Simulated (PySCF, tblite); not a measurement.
# C2H16Cl2NSi4+, a complex of two parts: infrared bands, NMR shifts and interaction energy, part 4 of 4

tblite 0.8.0 and PySCF 2.14.0. Atoms count from 0, parts from 1.

## 8. Counterpoise and decomposition: minimum 2 of the search, PBE0-D3(BJ)/def2-SVPD

What the job is given:

```
{"job": {"kind": "inter", "xc": "PBE0", "basis": "def2-SVPD", "disp": "d3bj"}, "charge": 1, "multiplicity": 1, "parts": [{"atoms": "0-16", "charge": 0, "multiplicity": 1}, {"atoms": "17-24", "charge": 1, "multiplicity": 1}]}
Si     2.195966     0.611752     0.523575
Si     0.010272    -0.081584    -0.040700
Si    -1.717504     1.513537    -0.290672
C     -0.557445    -1.353321     1.304200
Cl     0.278661    -2.914504     1.014187
Si     0.083776    -1.626221    -1.826470
Cl     0.093678    -0.440172    -3.581826
H      2.634203     1.561108    -0.502429
H      2.183364     1.266932     1.828692
H      3.132752    -0.511369     0.541748
H     -2.158298     2.028101     1.002571
H     -1.201256     2.609772    -1.113088
H     -2.873578     0.951034    -0.998091
H     -0.290176    -1.035037     2.308273
H     -1.624380    -1.566050     1.292916
H      1.280848    -2.393326    -2.179106
H     -1.057238    -2.455580    -2.227501
C      1.258974     0.853355    -6.848742
N     -0.011202     0.189506    -6.496239
H      2.087165     0.179560    -6.648151
H      1.381899     1.742672    -6.236961
H      1.273310     1.135073    -7.899656
H     -0.139561    -0.668433    -7.039155
H      0.000429    -0.063222    -5.455081
H     -0.806469     0.811682    -6.661712
```

Method: PBE0-D3(BJ)/def2-SVPD interaction energy, counterpoise and uncorrected, gas phase.

Output:

```text
part 1, own basis, geometry of the cluster
coarse grid: 17032 points
cycle   1  E = -2120.7587914673  dE =  6.492e-02  |g| = 2.961e-01  |ddm| = 5.073e+00
cycle   2  E = -2120.7564048235  dE =  2.387e-03  |g| = 3.140e-01  |ddm| = 1.221e+00
cycle   3  E = -2120.7872774799  dE = -3.087e-02  |g| = 4.507e-02  |ddm| = 6.547e-01
cycle   4  E = -2120.7877901168  dE = -5.126e-04  |g| = 2.269e-02  |ddm| = 1.239e-01
cycle   5  E = -2120.7879343090  dE = -1.442e-04  |g| = 5.049e-03  |ddm| = 4.184e-02
cycle   6  E = -2120.7879412198  dE = -6.911e-06  |g| = 1.484e-03  |ddm| = 1.090e-02
final grid: 136128 points
cycle   7  E = -2121.0252366933  dE = -1.518e-05  |g| = 5.600e-03  |ddm| = 6.848e-02
cycle   8  E = -2121.0252277541  dE =  8.939e-06  |g| = 7.977e-03  |ddm| = 1.764e-02
cycle   9  E = -2121.0252451691  dE = -1.742e-05  |g| = 6.036e-04  |ddm| = 1.060e-02
cycle  10  E = -2121.0252452764  dE = -1.073e-07  |g| = 1.005e-04  |ddm| = 1.271e-03
cycle  11  E = -2121.0252452792  dE = -2.797e-09  |g| = 4.477e-05  |ddm| = 3.162e-04
cycle  12  E = -2121.0252452799  dE = -7.090e-10  |g| = 8.444e-06  |ddm| = 1.172e-04
converged SCF energy = -2121.0252452799

part 2, own basis, geometry of the cluster
coarse grid: 5872 points
cycle   1  E = -96.0102714325  dE =  2.761e-01  |g| = 2.169e-01  |ddm| = 2.963e+00
cycle   2  E = -96.0160802049  dE = -5.809e-03  |g| = 2.079e-01  |ddm| = 5.106e-01
cycle   3  E = -96.0253228135  dE = -9.243e-03  |g| = 3.732e-02  |ddm| = 1.912e-01
cycle   4  E = -96.0255883811  dE = -2.656e-04  |g| = 5.699e-03  |ddm| = 3.878e-02
cycle   5  E = -96.0255951331  dE = -6.752e-06  |g| = 2.394e-03  |ddm| = 8.391e-03
final grid: 54432 points
cycle   6  E = -96.0321265105  dE = -1.961e-05  |g| = 3.977e-03  |ddm| = 3.601e-02
cycle   7  E = -96.0321256043  dE =  9.062e-07  |g| = 4.559e-03  |ddm| = 7.154e-03
cycle   8  E = -96.0321300702  dE = -4.466e-06  |g| = 2.970e-04  |ddm| = 3.602e-03
cycle   9  E = -96.0321300875  dE = -1.728e-08  |g| = 1.054e-04  |ddm| = 3.518e-04
cycle  10  E = -96.0321300900  dE = -2.430e-09  |g| = 1.953e-05  |ddm| = 1.125e-04
cycle  11  E = -96.0321300900  dE = -8.907e-11  |g| = 8.465e-07  |ddm| = 2.470e-05
converged SCF energy = -96.0321300900

part 1, own basis, relaxed alone: E = -2121.0327407441 (as before)

part 2, own basis, relaxed alone: E = -96.0338184274 (as before)

cluster
final grid: 190560 points
cycle   1  E = -2217.0800759502  dE = -2.548e-02  |g| = 1.312e-01  |ddm| = 2.307e+00
cycle   2  E = -2217.0799029271  dE =  1.730e-04  |g| = 1.360e-01  |ddm| = 5.610e-01
cycle   3  E = -2217.0858171440  dE = -5.914e-03  |g| = 1.833e-02  |ddm| = 2.801e-01
cycle   4  E = -2217.0859151432  dE = -9.800e-05  |g| = 4.790e-03  |ddm| = 4.251e-02
cycle   5  E = -2217.0859209990  dE = -5.856e-06  |g| = 1.799e-03  |ddm| = 1.112e-02
cycle   6  E = -2217.0859219078  dE = -9.088e-07  |g| = 5.256e-04  |ddm| = 3.829e-03
cycle   7  E = -2217.0859220025  dE = -9.467e-08  |g| = 8.276e-05  |ddm| = 1.254e-03
cycle   8  E = -2217.0859220044  dE = -1.965e-09  |g| = 1.999e-05  |ddm| = 2.314e-04
cycle   9  E = -2217.0859220045  dE = -1.087e-10  |g| = 8.306e-06  |ddm| = 4.853e-05
converged SCF energy = -2217.0859220045

part 1 in the basis of the cluster
final grid: 190560 points
cycle   1  E = -2121.0271790932  dE = -1.934e-03  |g| = 3.765e-03  |ddm| = 1.544e+00
cycle   2  E = -2121.0271820743  dE = -2.981e-06  |g| = 2.179e-03  |ddm| = 5.857e-02
cycle   3  E = -2121.0271833341  dE = -1.260e-06  |g| = 9.353e-04  |ddm| = 8.135e-03
cycle   4  E = -2121.0271836204  dE = -2.863e-07  |g| = 2.223e-04  |ddm| = 2.369e-03
cycle   5  E = -2121.0271836372  dE = -1.680e-08  |g| = 2.353e-05  |ddm| = 5.606e-04
cycle   6  E = -2121.0271836373  dE = -1.369e-10  |g| = 8.783e-06  |ddm| = 7.487e-05
converged SCF energy = -2121.0271836373

part 2 in the basis of the cluster
final grid: 190560 points
cycle   1  E = -96.0324990203  dE = -3.736e-04  |g| = 1.023e-03  |ddm| = 7.314e-01
cycle   2  E = -96.0324993415  dE = -3.212e-07  |g| = 4.046e-04  |ddm| = 2.626e-02
cycle   3  E = -96.0324993549  dE = -1.344e-08  |g| = 3.266e-04  |ddm| = 1.124e-03
cycle   4  E = -96.0324993770  dE = -2.210e-08  |g| = 2.295e-05  |ddm| = 3.455e-04
cycle   5  E = -96.0324993771  dE = -1.081e-10  |g| = 5.273e-06  |ddm| = 3.398e-05
converged SCF energy = -96.0324993771

Interaction energy (kcal/mol)
  counterpoise      -17.821
  uncorrected       -19.272
  dispersion part    -1.356
  deformation         5.750
  binding           -12.071

Decomposition of the uncorrected value (kcal/mol)
  electrostatic     -13.533
  Pauli              15.276
  orbital           -19.659
  dispersion         -1.356

Charge of each part in the cluster: 0.075 0.925
```

Run time: 5.1 min. Hardware: 1 thread of Intel Xeon at 2.70GHz, shared host; peak memory 0.99 GiB.

In short: -17.82 kcal/mol with counterpoise, basis-set superposition error 1.45.

## 9. Run by run: NMR shifts

Isotropic shieldings (ppm) of some atoms, chosen among heavy atoms and hydrogens apart, with basis size and wall time:

```csv
run,H24,H7,Si5,Si1,Si0,Si2,Cl4,functions,time
PBE0/pcSseg-1,20.56,27.62,377.2,419.6,455.0,459.1,881,275,4.9 min
mPW1PW91/def2-SVP in cyclohexane,21.50,27.94,428.8,473.5,501.6,506.2,931,230,3.3 min
HF/cc-pVDZ in water,21.80,28.85,479.5,502.0,534.9,542.3,983,230,1.8 min
```

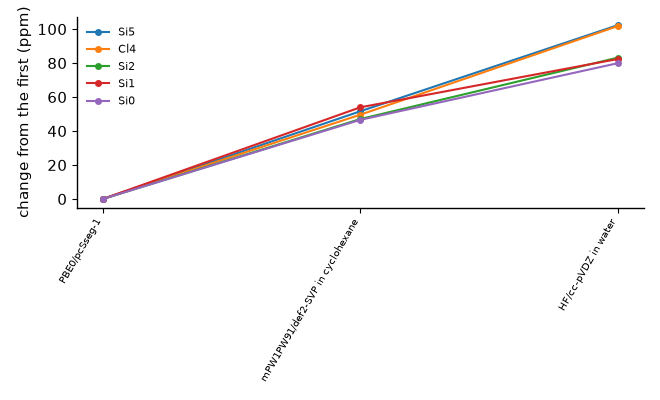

How five of the tabulated atoms move from run to run.

## 10. Comparing the runs

Energies in kcal/mol, with wall time:

```csv
run,counterpoise,BSSE,electrostatic,Pauli,orbital,dispersion,time
PBE0-D3(BJ)/def2-SVPD,-18.22,1.90,-13.03,18.83,-23.05,-2.86,5.8 min
"minimum 2 of the search, PBE0-D3(BJ)/def2-SVPD",-17.82,1.45,-13.53,15.28,-19.66,-1.36,5.1 min
```

## 11. Outcome

What follows sums up all 4 parts.

| quantity | value |
| --- | --- |
| binding energy (GFN2-xTB) | -21.12 kcal/mol (rough: tight binding is poor for bare ions) |
| strongest single infrared mode (GFN2-xTB) | 2602 cm⁻¹ |
| 13C shifts against TMS (PBE0/pcSseg-1) | 40.3, 28.0 ppm |
| 1H shifts against TMS (PBE0/pcSseg-1) | 11.15, 5.81, 5.73, 5.31, 4.09, 4.06, 4.04, 3.90, 3.84, 3.65, 3.62, 3.31, 3.30, 3.21 ppm and more |
| 29Si shifts against TMS (PBE0/pcSseg-1) | -28.1, -70.4, -105.8, -110.0 ppm |
| 35Cl shifts against HCl (PBE0/pcSseg-1) | 69, -104 ppm |
| 15N shifts against NH3 (PBE0/pcSseg-1) | 55.7 ppm |
| largest proton shift on binding | H24, +6.00 ppm |
| interaction energy, counterpoise (PBE0-D3(BJ)/def2-SVPD) | -18.22 kcal/mol |
| superposition error | 1.90 kcal/mol |
| binding energy (with deformation) | -15.82 kcal/mol |
| ΔG of binding, 298 K, 1 atm (xTB thermal terms) | -5.0 kcal/mol |
| range of the shielding of Si5 | 377.2 to 479.5 ppm |
| range of the interaction energy over the runs of this table | -18.22 to -17.82 kcal/mol |

**Reading.** In the structure that the search hands on, at its xTB geometry, the leading contact, judged by the atoms' radii, is H24···Cl4 (hydrogen bond, 1.98 Å). No mode is imaginary at GFN2-xTB; the softest lies at 8 cm⁻¹. At PBE0/pcSseg-1: Shielding is most anisotropic at Cl4 (span 224 ppm, paramagnetic term -272 ppm). On binding (GIAO PBE0/pcSseg-1 NMR shielding, non-relativistic, gas phase), H24 moves most among the protons, 6.00 ppm downfield. Of the attraction, orbital 59 %, electrostatic 33 %, dispersion 7 %; Pauli repulsion takes back 18.83 kcal/mol. With harmonic xTB thermal terms the free energy of binding in the gas phase is about -5.0 kcal/mol; soft modes make that rough. The geometry is that of tight binding, not a minimum at this level, so the binding values are rough. Across the 3 runs the shielding of Si5 moves most, between 377.2 (PBE0/pcSseg-1) and 479.5 ppm (HF/cc-pVDZ in water). The interaction energy runs from -18.22 (PBE0-D3(BJ)/def2-SVPD) to -17.82 kcal/mol (minimum 2 of the search, PBE0-D3(BJ)/def2-SVPD).
